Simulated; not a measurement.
Molecular dynamics, with input and output: C4H8Si (part 1 of 3)

C4H8Si, SMILES C=C=CC[SiH3], computed with RKS PBE/6-31G.

It belongs to a series of runs on one base structure; here: dynamics from the start.

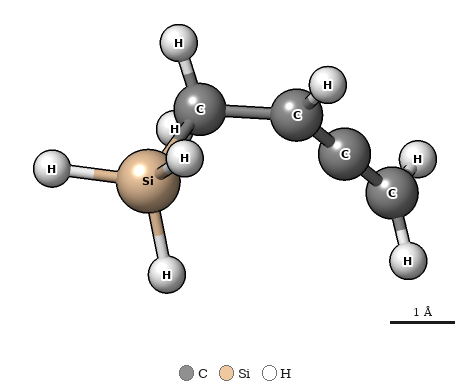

*The input geometry (ball-and-stick view, seen at an oblique angle).*

## Summary

| quantity | value |
| --- | --- |
| outcome | finished |
| mean temperature over the second half | 401 K |
| trajectory | 500 steps, 250 fs |
| ensemble | nvt_langevin |
| temperature in the input | 500.0 K |
| time step | 0.5 fs |
| potential energy (last step) | −12141.5183 eV |
| mean-field energy (last step) | −12141.5183 eV |
| largest force (length of the vector) (last step) | 3.251 eV/Å |
| hardware | 1 thread of Arm Neoverse V2, 24 GiB of memory available, shared host |
| wall time | 18 min |
| peak memory | 0.11 GiB |

## Remarks

So short a trajectory is not equilibrated. The logged temperature at the start can lie below the typed one, since it is counted over all degrees of freedom.

## The input
```yaml
crystal:
  periodic: [false, false, false]
  atoms:
    - { symbol: C, position_ang: [0.190702, 2.8068, -0.422837] }
    - { symbol: C, position_ang: [0.49337, 1.582647, -0.036642] }
    - { symbol: C, position_ang: [0.792109, 0.354419, 0.353375] }
    - { symbol: C, position_ang: [-0.201935, -0.664735, 0.869779] }
    - { symbol: Si, position_ang: [-0.497833, -2.084812, -0.423079] }
    - { symbol: H, position_ang: [0.213331, 3.656918, 0.26917] }
    - { symbol: H, position_ang: [-0.097015, 3.036415, -1.455584] }
    - { symbol: H, position_ang: [1.837189, 0.017073, 0.288517] }
    - { symbol: H, position_ang: [-1.17183, -0.190835, 1.097554] }
    - { symbol: H, position_ang: [0.169817, -1.13193, 1.800901] }
    - { symbol: H, position_ang: [-1.147846, -1.536146, -1.676117] }
    - { symbol: H, position_ang: [-1.388712, -3.170099, 0.153903] }
    - { symbol: H, position_ang: [0.829153, -2.710515, -0.80424] }
basis:
  gaussian: { orbitals: "6-31G" }
hamiltonian:
  xc: pbe
md:
  timestep: 0.5
  n_steps: 500
  ensemble: nvt_langevin
  temperature: 500.0
  initial_velocities: maxwell_boltzmann
  seed: 741065
  friction: 0.01
scf:
  lower_state_search: "off"
```

Command:
```bash
dft run input.yaml --threads 1 --pin off --max-ram 2048MiB --backend cpu --events-out ev --progress --plain --runs-dir out
```

## Log
```
Engine: dft, aarch64-unknown-linux-gnu
Functional definition: PBE
  parameter kappa = 0.804
  parameter beta = 0.06672455060314922
  exchange = pbe_x(kappa = kappa, mu = beta*pi^2/3)
  correlation = pbe_c(beta = beta)
these checks for a lower state are left out or cut short: stability, starts, cluster_reference, orbital_swaps, neighbouring_geometries, increment
964 factors; integrals over basis functions are off by at most 2.2e-4 eV
mean field evaluation 1: about -12134.2921 eV, gradient 5.3e1 eV
mean field evaluation 2: about -12126.9824 eV, gradient 7.1e1 eV
mean field evaluation 4: about -12141.8547 eV, gradient 7.3e0 eV
mean field evaluation 8: about -12141.9977 eV, gradient 1.7e-1 eV
mean field evaluation 16: about -12141.9977 eV, gradient 3.3e-6 eV
mean field -12141.99773963 eV, -446.2101867897 hartree, gradient 3.3e-6 eV, S^2 0.000000; 0 other end points of the search recorded, 0 dependent functions left out
the calculation of the forces begins
reference -12141.99777353 eV, -446.2101880354 hartree; 23, 23 occupied and 42, 42 virtual orbitals, 964 factors
md step     0: t =     0.00 fs  T =   461.5 K  F+E_penalty+E_count = -12141.99773963 eV  E_kin = 0.775560 eV  (15 SCF iters)
these checks for a lower state are left out or cut short: stability, starts, cluster_reference, orbital_swaps, neighbouring_geometries, increment
964 factors; integrals over basis functions are off by at most 2.2e-4 eV
mean field -12141.98225071 eV, -446.2096175824 hartree, gradient 1.9e-6 eV, S^2 0.000000; 0 other end points of the search recorded, 0 dependent functions left out
the calculation of the forces begins
reference -12141.98228457 eV, -446.2096188267 hartree; 23, 23 occupied and 42, 42 virtual orbitals, 964 factors
md step     1: t =     0.50 fs  T =   424.2 K  F+E_penalty+E_count = -12141.98225071 eV  E_kin = 0.712803 eV  (20 SCF iters)
[... from here on the SCF iterations and repeated set-up lines of each step are left out, up to the last step ...]
md step     2: t =     1.00 fs  T =   397.2 K  F+E_penalty+E_count = -12141.93927777 eV  E_kin = 0.667433 eV  (20 SCF iters)
md step     3: t =     1.50 fs  T =   360.7 K  F+E_penalty+E_count = -12141.87686531 eV  E_kin = 0.606151 eV  (20 SCF iters)
md step     4: t =     2.00 fs  T =   306.6 K  F+E_penalty+E_count = -12141.80716509 eV  E_kin = 0.515266 eV  (20 SCF iters)
md step     5: t =     2.50 fs  T =   266.9 K  F+E_penalty+E_count = -12141.74216194 eV  E_kin = 0.448463 eV  (20 SCF iters)
md step     6: t =     3.00 fs  T =   244.3 K  F+E_penalty+E_count = -12141.68890907 eV  E_kin = 0.410591 eV  (18 SCF iters)
md step     7: t =     3.50 fs  T =   213.5 K  F+E_penalty+E_count = -12141.65663203 eV  E_kin = 0.358785 eV  (19 SCF iters)
md step     8: t =     4.00 fs  T =   205.4 K  F+E_penalty+E_count = -12141.64665040 eV  E_kin = 0.345135 eV  (19 SCF iters)
md step     9: t =     4.50 fs  T =   192.4 K  F+E_penalty+E_count = -12141.64912477 eV  E_kin = 0.323358 eV  (19 SCF iters)
md step    10: t =     5.00 fs  T =   217.3 K  F+E_penalty+E_count = -12141.65995699 eV  E_kin = 0.365196 eV  (19 SCF iters)
md step    11: t =     5.50 fs  T =   224.4 K  F+E_penalty+E_count = -12141.67129378 eV  E_kin = 0.377069 eV  (19 SCF iters)
md step    12: t =     6.00 fs  T =   225.0 K  F+E_penalty+E_count = -12141.67495700 eV  E_kin = 0.378071 eV  (19 SCF iters)
md step    13: t =     6.50 fs  T =   229.5 K  F+E_penalty+E_count = -12141.66745671 eV  E_kin = 0.385632 eV  (19 SCF iters)
md step    14: t =     7.00 fs  T =   221.8 K  F+E_penalty+E_count = -12141.65060098 eV  E_kin = 0.372744 eV  (20 SCF iters)
md step    15: t =     7.50 fs  T =   217.9 K  F+E_penalty+E_count = -12141.62713778 eV  E_kin = 0.366184 eV  (20 SCF iters)
md step    16: t =     8.00 fs  T =   205.6 K  F+E_penalty+E_count = -12141.59954404 eV  E_kin = 0.345436 eV  (20 SCF iters)
md step    17: t =     8.50 fs  T =   204.3 K  F+E_penalty+E_count = -12141.57781226 eV  E_kin = 0.343255 eV  (20 SCF iters)
md step    18: t =     9.00 fs  T =   202.1 K  F+E_penalty+E_count = -12141.57022267 eV  E_kin = 0.339542 eV  (20 SCF iters)
md step    19: t =     9.50 fs  T =   211.2 K  F+E_penalty+E_count = -12141.57561983 eV  E_kin = 0.354862 eV  (20 SCF iters)
md step    20: t =    10.00 fs  T =   212.5 K  F+E_penalty+E_count = -12141.59051779 eV  E_kin = 0.357116 eV  (20 SCF iters)
md step    21: t =    10.50 fs  T =   242.9 K  F+E_penalty+E_count = -12141.61019912 eV  E_kin = 0.408193 eV  (20 SCF iters)
md step    22: t =    11.00 fs  T =   267.9 K  F+E_penalty+E_count = -12141.62505583 eV  E_kin = 0.450128 eV  (20 SCF iters)
md step    23: t =    11.50 fs  T =   295.4 K  F+E_penalty+E_count = -12141.63212347 eV  E_kin = 0.496347 eV  (20 SCF iters)
md step    24: t =    12.00 fs  T =   300.2 K  F+E_penalty+E_count = -12141.63311427 eV  E_kin = 0.504370 eV  (20 SCF iters)
md step    25: t =    12.50 fs  T =   294.1 K  F+E_penalty+E_count = -12141.63292806 eV  E_kin = 0.494152 eV  (20 SCF iters)
md step    26: t =    13.00 fs  T =   280.9 K  F+E_penalty+E_count = -12141.63510863 eV  E_kin = 0.471959 eV  (20 SCF iters)
md step    27: t =    13.50 fs  T =   305.7 K  F+E_penalty+E_count = -12141.64099049 eV  E_kin = 0.513706 eV  (20 SCF iters)
md step    28: t =    14.00 fs  T =   322.0 K  F+E_penalty+E_count = -12141.65344538 eV  E_kin = 0.541079 eV  (19 SCF iters)
md step    29: t =    14.50 fs  T =   337.0 K  F+E_penalty+E_count = -12141.66877202 eV  E_kin = 0.566322 eV  (20 SCF iters)
md step    30: t =    15.00 fs  T =   360.5 K  F+E_penalty+E_count = -12141.68264447 eV  E_kin = 0.605806 eV  (20 SCF iters)
md step    31: t =    15.50 fs  T =   354.2 K  F+E_penalty+E_count = -12141.69187041 eV  E_kin = 0.595240 eV  (20 SCF iters)
md step    32: t =    16.00 fs  T =   367.2 K  F+E_penalty+E_count = -12141.69386620 eV  E_kin = 0.617003 eV  (20 SCF iters)
md step    33: t =    16.50 fs  T =   365.4 K  F+E_penalty+E_count = -12141.68488193 eV  E_kin = 0.613996 eV  (19 SCF iters)
md step    34: t =    17.00 fs  T =   351.9 K  F+E_penalty+E_count = -12141.66085903 eV  E_kin = 0.591370 eV  (20 SCF iters)
md step    35: t =    17.50 fs  T =   331.4 K  F+E_penalty+E_count = -12141.62281470 eV  E_kin = 0.556932 eV  (20 SCF iters)
md step    36: t =    18.00 fs  T =   290.9 K  F+E_penalty+E_count = -12141.57874406 eV  E_kin = 0.488753 eV  (20 SCF iters)
md step    37: t =    18.50 fs  T =   283.4 K  F+E_penalty+E_count = -12141.53615023 eV  E_kin = 0.476193 eV  (20 SCF iters)
md step    38: t =    19.00 fs  T =   259.9 K  F+E_penalty+E_count = -12141.50067341 eV  E_kin = 0.436737 eV  (20 SCF iters)
md step    39: t =    19.50 fs  T =   259.9 K  F+E_penalty+E_count = -12141.47695434 eV  E_kin = 0.436734 eV  (20 SCF iters)
md step    40: t =    20.00 fs  T =   250.9 K  F+E_penalty+E_count = -12141.47322981 eV  E_kin = 0.421574 eV  (20 SCF iters)
md step    41: t =    20.50 fs  T =   249.2 K  F+E_penalty+E_count = -12141.49324935 eV  E_kin = 0.418693 eV  (20 SCF iters)
md step    42: t =    21.00 fs  T =   279.7 K  F+E_penalty+E_count = -12141.52636078 eV  E_kin = 0.470051 eV  (20 SCF iters)
md step    43: t =    21.50 fs  T =   301.5 K  F+E_penalty+E_count = -12141.55847268 eV  E_kin = 0.506664 eV  (20 SCF iters)
md step    44: t =    22.00 fs  T =   307.7 K  F+E_penalty+E_count = -12141.58317310 eV  E_kin = 0.517109 eV  (20 SCF iters)
md step    45: t =    22.50 fs  T =   322.4 K  F+E_penalty+E_count = -12141.59497929 eV  E_kin = 0.541787 eV  (20 SCF iters)
md step    46: t =    23.00 fs  T =   300.8 K  F+E_penalty+E_count = -12141.59196986 eV  E_kin = 0.505449 eV  (19 SCF iters)
md step    47: t =    23.50 fs  T =   288.8 K  F+E_penalty+E_count = -12141.57681459 eV  E_kin = 0.485334 eV  (20 SCF iters)
md step    48: t =    24.00 fs  T =   262.2 K  F+E_penalty+E_count = -12141.55288165 eV  E_kin = 0.440584 eV  (19 SCF iters)
md step    49: t =    24.50 fs  T =   256.0 K  F+E_penalty+E_count = -12141.52815611 eV  E_kin = 0.430221 eV  (20 SCF iters)
md step    50: t =    25.00 fs  T =   259.1 K  F+E_penalty+E_count = -12141.50847076 eV  E_kin = 0.435444 eV  (20 SCF iters)
md step    51: t =    25.50 fs  T =   253.0 K  F+E_penalty+E_count = -12141.49728233 eV  E_kin = 0.425162 eV  (20 SCF iters)
md step    52: t =    26.00 fs  T =   248.3 K  F+E_penalty+E_count = -12141.49387396 eV  E_kin = 0.417264 eV  (19 SCF iters)
md step    53: t =    26.50 fs  T =   258.7 K  F+E_penalty+E_count = -12141.49844626 eV  E_kin = 0.434777 eV  (19 SCF iters)
md step    54: t =    27.00 fs  T =   297.2 K  F+E_penalty+E_count = -12141.51331042 eV  E_kin = 0.499471 eV  (19 SCF iters)
md step    55: t =    27.50 fs  T =   288.7 K  F+E_penalty+E_count = -12141.53567248 eV  E_kin = 0.485058 eV  (20 SCF iters)
md step    56: t =    28.00 fs  T =   289.8 K  F+E_penalty+E_count = -12141.56213228 eV  E_kin = 0.486955 eV  (20 SCF iters)
md step    57: t =    28.50 fs  T =   296.4 K  F+E_penalty+E_count = -12141.58916924 eV  E_kin = 0.498069 eV  (20 SCF iters)
md step    58: t =    29.00 fs  T =   301.0 K  F+E_penalty+E_count = -12141.61191274 eV  E_kin = 0.505748 eV  (19 SCF iters)
md step    59: t =    29.50 fs  T =   299.5 K  F+E_penalty+E_count = -12141.62903124 eV  E_kin = 0.503336 eV  (19 SCF iters)
md step    60: t =    30.00 fs  T =   310.7 K  F+E_penalty+E_count = -12141.63940371 eV  E_kin = 0.522137 eV  (20 SCF iters)
md step    61: t =    30.50 fs  T =   297.7 K  F+E_penalty+E_count = -12141.64501425 eV  E_kin = 0.500297 eV  (19 SCF iters)
md step    62: t =    31.00 fs  T =   282.5 K  F+E_penalty+E_count = -12141.64906111 eV  E_kin = 0.474714 eV  (19 SCF iters)
md step    63: t =    31.50 fs  T =   304.1 K  F+E_penalty+E_count = -12141.65119120 eV  E_kin = 0.511004 eV  (19 SCF iters)
md step    64: t =    32.00 fs  T =   314.3 K  F+E_penalty+E_count = -12141.65170297 eV  E_kin = 0.528076 eV  (19 SCF iters)
md step    65: t =    32.50 fs  T =   313.2 K  F+E_penalty+E_count = -12141.64999993 eV  E_kin = 0.526235 eV  (19 SCF iters)
md step    66: t =    33.00 fs  T =   316.4 K  F+E_penalty+E_count = -12141.64164685 eV  E_kin = 0.531643 eV  (20 SCF iters)
md step    67: t =    33.50 fs  T =   281.2 K  F+E_penalty+E_count = -12141.62619374 eV  E_kin = 0.472473 eV  (20 SCF iters)
md step    68: t =    34.00 fs  T =   242.6 K  F+E_penalty+E_count = -12141.60604372 eV  E_kin = 0.407718 eV  (20 SCF iters)
md step    69: t =    34.50 fs  T =   225.7 K  F+E_penalty+E_count = -12141.58393936 eV  E_kin = 0.379282 eV  (20 SCF iters)
md step    70: t =    35.00 fs  T =   220.1 K  F+E_penalty+E_count = -12141.56395431 eV  E_kin = 0.369897 eV  (20 SCF iters)
md step    71: t =    35.50 fs  T =   219.0 K  F+E_penalty+E_count = -12141.55104250 eV  E_kin = 0.367995 eV  (20 SCF iters)
md step    72: t =    36.00 fs  T =   234.4 K  F+E_penalty+E_count = -12141.54773408 eV  E_kin = 0.393955 eV  (20 SCF iters)
md step    73: t =    36.50 fs  T =   259.8 K  F+E_penalty+E_count = -12141.55416794 eV  E_kin = 0.436600 eV  (20 SCF iters)
md step    74: t =    37.00 fs  T =   254.9 K  F+E_penalty+E_count = -12141.56860018 eV  E_kin = 0.428325 eV  (20 SCF iters)
md step    75: t =    37.50 fs  T =   263.3 K  F+E_penalty+E_count = -12141.58731991 eV  E_kin = 0.442515 eV  (19 SCF iters)
md step    76: t =    38.00 fs  T =   289.7 K  F+E_penalty+E_count = -12141.60526320 eV  E_kin = 0.486729 eV  (19 SCF iters)
md step    77: t =    38.50 fs  T =   313.2 K  F+E_penalty+E_count = -12141.61870088 eV  E_kin = 0.526256 eV  (19 SCF iters)
md step    78: t =    39.00 fs  T =   294.5 K  F+E_penalty+E_count = -12141.62101420 eV  E_kin = 0.494810 eV  (20 SCF iters)
md step    79: t =    39.50 fs  T =   290.8 K  F+E_penalty+E_count = -12141.60900351 eV  E_kin = 0.488602 eV  (20 SCF iters)
md step    80: t =    40.00 fs  T =   274.1 K  F+E_penalty+E_count = -12141.58169833 eV  E_kin = 0.460655 eV  (20 SCF iters)
md step    81: t =    40.50 fs  T =   251.7 K  F+E_penalty+E_count = -12141.54280644 eV  E_kin = 0.422872 eV  (20 SCF iters)
md step    82: t =    41.00 fs  T =   208.7 K  F+E_penalty+E_count = -12141.49861195 eV  E_kin = 0.350684 eV  (20 SCF iters)
md step    83: t =    41.50 fs  T =   184.9 K  F+E_penalty+E_count = -12141.45766463 eV  E_kin = 0.310660 eV  (20 SCF iters)
md step    84: t =    42.00 fs  T =   175.5 K  F+E_penalty+E_count = -12141.43149967 eV  E_kin = 0.294951 eV  (20 SCF iters)
md step    85: t =    42.50 fs  T =   187.6 K  F+E_penalty+E_count = -12141.42446660 eV  E_kin = 0.315221 eV  (20 SCF iters)
md step    86: t =    43.00 fs  T =   194.2 K  F+E_penalty+E_count = -12141.43334357 eV  E_kin = 0.326265 eV  (21 SCF iters)
md step    87: t =    43.50 fs  T =   212.2 K  F+E_penalty+E_count = -12141.45148285 eV  E_kin = 0.356532 eV  (21 SCF iters)
md step    88: t =    44.00 fs  T =   224.1 K  F+E_penalty+E_count = -12141.47307857 eV  E_kin = 0.376645 eV  (21 SCF iters)
md step    89: t =    44.50 fs  T =   223.1 K  F+E_penalty+E_count = -12141.49456278 eV  E_kin = 0.374943 eV  (20 SCF iters)
md step    90: t =    45.00 fs  T =   236.3 K  F+E_penalty+E_count = -12141.51324941 eV  E_kin = 0.397151 eV  (21 SCF iters)
md step    91: t =    45.50 fs  T =   267.3 K  F+E_penalty+E_count = -12141.52942256 eV  E_kin = 0.449190 eV  (20 SCF iters)
md step    92: t =    46.00 fs  T =   264.9 K  F+E_penalty+E_count = -12141.54342421 eV  E_kin = 0.445086 eV  (20 SCF iters)
md step    93: t =    46.50 fs  T =   294.4 K  F+E_penalty+E_count = -12141.55758617 eV  E_kin = 0.494744 eV  (19 SCF iters)
md step    94: t =    47.00 fs  T =   300.2 K  F+E_penalty+E_count = -12141.57321008 eV  E_kin = 0.504488 eV  (20 SCF iters)
md step    95: t =    47.50 fs  T =   318.3 K  F+E_penalty+E_count = -12141.59056573 eV  E_kin = 0.534855 eV  (20 SCF iters)
md step    96: t =    48.00 fs  T =   311.8 K  F+E_penalty+E_count = -12141.60834322 eV  E_kin = 0.523997 eV  (20 SCF iters)
md step    97: t =    48.50 fs  T =   349.6 K  F+E_penalty+E_count = -12141.62531479 eV  E_kin = 0.587439 eV  (20 SCF iters)
md step    98: t =    49.00 fs  T =   367.8 K  F+E_penalty+E_count = -12141.64488545 eV  E_kin = 0.618054 eV  (20 SCF iters)
md step    99: t =    49.50 fs  T =   382.2 K  F+E_penalty+E_count = -12141.66629430 eV  E_kin = 0.642290 eV  (20 SCF iters)
md step   100: t =    50.00 fs  T =   395.7 K  F+E_penalty+E_count = -12141.68503351 eV  E_kin = 0.664858 eV  (20 SCF iters)
md step   101: t =    50.50 fs  T =   400.6 K  F+E_penalty+E_count = -12141.69715345 eV  E_kin = 0.673084 eV  (19 SCF iters)
md step   102: t =    51.00 fs  T =   408.2 K  F+E_penalty+E_count = -12141.70043836 eV  E_kin = 0.685942 eV  (19 SCF iters)
md step   103: t =    51.50 fs  T =   398.5 K  F+E_penalty+E_count = -12141.69607094 eV  E_kin = 0.669639 eV  (19 SCF iters)
md step   104: t =    52.00 fs  T =   407.4 K  F+E_penalty+E_count = -12141.68998752 eV  E_kin = 0.684606 eV  (20 SCF iters)
md step   105: t =    52.50 fs  T =   398.7 K  F+E_penalty+E_count = -12141.68799100 eV  E_kin = 0.670006 eV  (20 SCF iters)
md step   106: t =    53.00 fs  T =   382.7 K  F+E_penalty+E_count = -12141.69264385 eV  E_kin = 0.643031 eV  (20 SCF iters)
md step   107: t =    53.50 fs  T =   398.2 K  F+E_penalty+E_count = -12141.70654573 eV  E_kin = 0.669054 eV  (20 SCF iters)
md step   108: t =    54.00 fs  T =   414.6 K  F+E_penalty+E_count = -12141.72533759 eV  E_kin = 0.696712 eV  (20 SCF iters)
md step   109: t =    54.50 fs  T =   416.8 K  F+E_penalty+E_count = -12141.73523338 eV  E_kin = 0.700376 eV  (19 SCF iters)
md step   110: t =    55.00 fs  T =   429.4 K  F+E_penalty+E_count = -12141.73096693 eV  E_kin = 0.721607 eV  (19 SCF iters)
md step   111: t =    55.50 fs  T =   389.3 K  F+E_penalty+E_count = -12141.71391116 eV  E_kin = 0.654173 eV  (20 SCF iters)
md step   112: t =    56.00 fs  T =   403.9 K  F+E_penalty+E_count = -12141.68781906 eV  E_kin = 0.678649 eV  (20 SCF iters)
md step   113: t =    56.50 fs  T =   405.2 K  F+E_penalty+E_count = -12141.65348678 eV  E_kin = 0.680906 eV  (20 SCF iters)
md step   114: t =    57.00 fs  T =   402.1 K  F+E_penalty+E_count = -12141.61815272 eV  E_kin = 0.675600 eV  (20 SCF iters)
md step   115: t =    57.50 fs  T =   400.9 K  F+E_penalty+E_count = -12141.58723613 eV  E_kin = 0.673659 eV  (20 SCF iters)
md step   116: t =    58.00 fs  T =   383.9 K  F+E_penalty+E_count = -12141.56311935 eV  E_kin = 0.645029 eV  (19 SCF iters)
md step   117: t =    58.50 fs  T =   382.0 K  F+E_penalty+E_count = -12141.55113850 eV  E_kin = 0.641985 eV  (20 SCF iters)
md step   118: t =    59.00 fs  T =   377.3 K  F+E_penalty+E_count = -12141.55193632 eV  E_kin = 0.634056 eV  (20 SCF iters)
md step   119: t =    59.50 fs  T =   382.9 K  F+E_penalty+E_count = -12141.56146751 eV  E_kin = 0.643483 eV  (20 SCF iters)
md step   120: t =    60.00 fs  T =   398.4 K  F+E_penalty+E_count = -12141.57344649 eV  E_kin = 0.669504 eV  (20 SCF iters)
md step   121: t =    60.50 fs  T =   380.4 K  F+E_penalty+E_count = -12141.58251339 eV  E_kin = 0.639163 eV  (20 SCF iters)
md step   122: t =    61.00 fs  T =   370.3 K  F+E_penalty+E_count = -12141.58671492 eV  E_kin = 0.622311 eV  (20 SCF iters)
md step   123: t =    61.50 fs  T =   379.7 K  F+E_penalty+E_count = -12141.58767389 eV  E_kin = 0.638027 eV  (19 SCF iters)
md step   124: t =    62.00 fs  T =   383.6 K  F+E_penalty+E_count = -12141.58582965 eV  E_kin = 0.644610 eV  (20 SCF iters)
md step   125: t =    62.50 fs  T =   395.4 K  F+E_penalty+E_count = -12141.58431544 eV  E_kin = 0.664364 eV  (20 SCF iters)
md step   126: t =    63.00 fs  T =   411.5 K  F+E_penalty+E_count = -12141.58379378 eV  E_kin = 0.691406 eV  (20 SCF iters)
md step   127: t =    63.50 fs  T =   417.8 K  F+E_penalty+E_count = -12141.58481478 eV  E_kin = 0.702087 eV  (19 SCF iters)
md step   128: t =    64.00 fs  T =   428.2 K  F+E_penalty+E_count = -12141.59025506 eV  E_kin = 0.719510 eV  (19 SCF iters)
md step   129: t =    64.50 fs  T =   430.4 K  F+E_penalty+E_count = -12141.59738481 eV  E_kin = 0.723240 eV  (20 SCF iters)
md step   130: t =    65.00 fs  T =   452.2 K  F+E_penalty+E_count = -12141.60152180 eV  E_kin = 0.759824 eV  (20 SCF iters)
md step   131: t =    65.50 fs  T =   445.0 K  F+E_penalty+E_count = -12141.59766313 eV  E_kin = 0.747838 eV  (20 SCF iters)
md step   132: t =    66.00 fs  T =   432.4 K  F+E_penalty+E_count = -12141.58315735 eV  E_kin = 0.726514 eV  (20 SCF iters)
```
